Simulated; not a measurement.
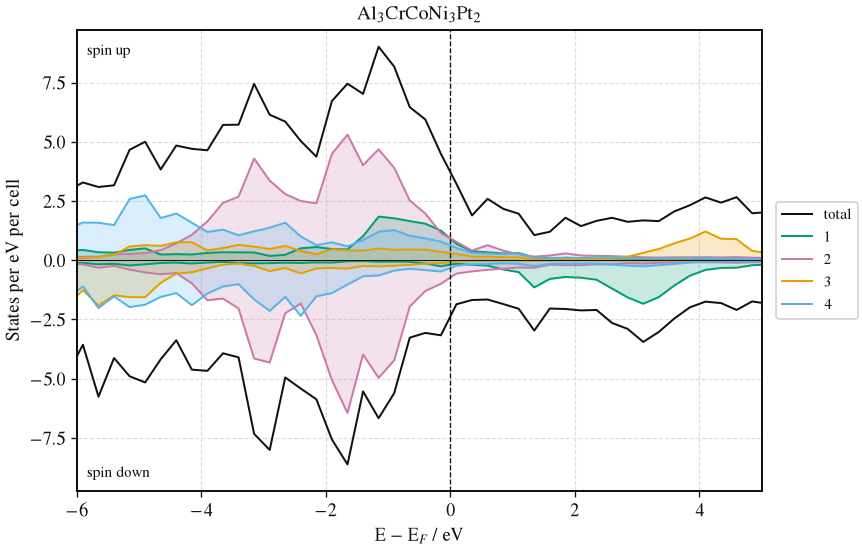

Density of states. Energies are counted from the Fermi level. The partial curves are projected on Löwdin-orthogonalised atomic shells. Spin-down states are drawn negative.

The material is Al3CrCoNi3Pt2 (interface cell), 10 atoms in the cell.

Computed with an electronic-structure code: DFT with r2SCAN, PAW plane waves, Ueff = 4.72 eV on Co d; Ueff = 1.53 eV on Ni d, spin-polarised, 5×5×2 k mesh, Fermi-Dirac smearing of 0.1 eV.

The numbered curves are projections. Which is which? The candidates: Co 3d, Cr 3d, Ni 3d, Pt 5d.

Answer. 1 is Cr 3d; 2 is Ni 3d; 3 is Co 3d; 4 is Pt 5d.

Metal or insulator, and how many states lie at the Fermi level?

Answer. It is a metal. The density of states at the Fermi level isn't well fixed here: it changes fast, and within 0.3 eV it runs from 3.9 to 8.5 per eV and cell.

The atoms aren't at rest in this cell (largest force 9.6 eV/Å), so the relaxed material can differ. Spin-orbit coupling is left out, which matters for Pt.

The run behind this (10 atoms in its input) took 7.7 min of wall time on 2 threads (processor not recorded). The program was a development build.
